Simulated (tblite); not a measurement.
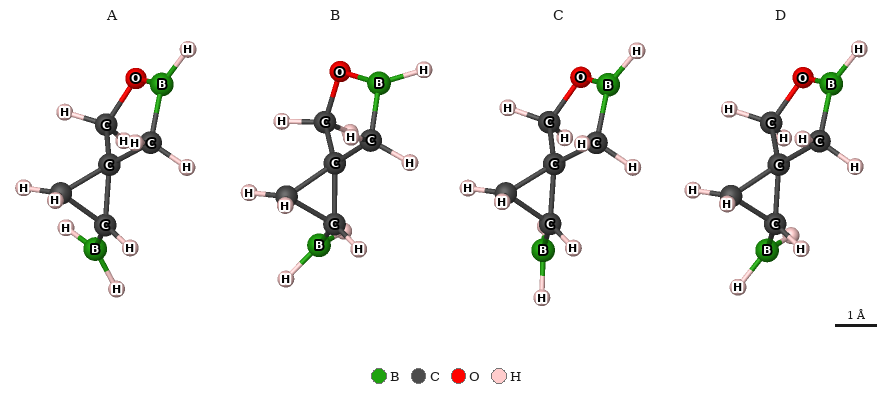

4 geometries from one relaxation of C5H10B2O, in shuffled order. A ball-and-stick model, seen from a free direction.

These are results of GFN2-xTB geometry optimisation, gas phase in tblite 0.8.0, not measurements. 

**Order the frames from highest to lowest energy.**

B, D, C, A. They are steps 0, 39, 62, 98, at +151.3 kJ/mol, +20.4 kJ/mol, +13.0 kJ/mol relative to the last. Over 98 geometry steps the energy falls by 151.3 kJ/mol. The atom that moves furthest after the best rigid fit is an H atom (1.39 Å). Largest moves by element: H 1.39 Å, O 0.53 Å, B 0.16 Å, C 0.16 Å. Near-neighbour distances that change, for instance: B–O 1.470 → 1.331 Å, B–C 1.596 → 1.534 Å, C–C 1.531 → 1.479 Å, C–C 1.491 → 1.524 Å. Among the angles between lasting bonds that change: C–B–H 116.6° → 129.7°, B–O–C 104.8° → 113.1°, B–C–C 112.3° → 120.2°. Among other motions, torsion angles change about B–C by about 85°. The run took 0.97 s on 1 thread of Arm Neoverse N1, on a shared host.
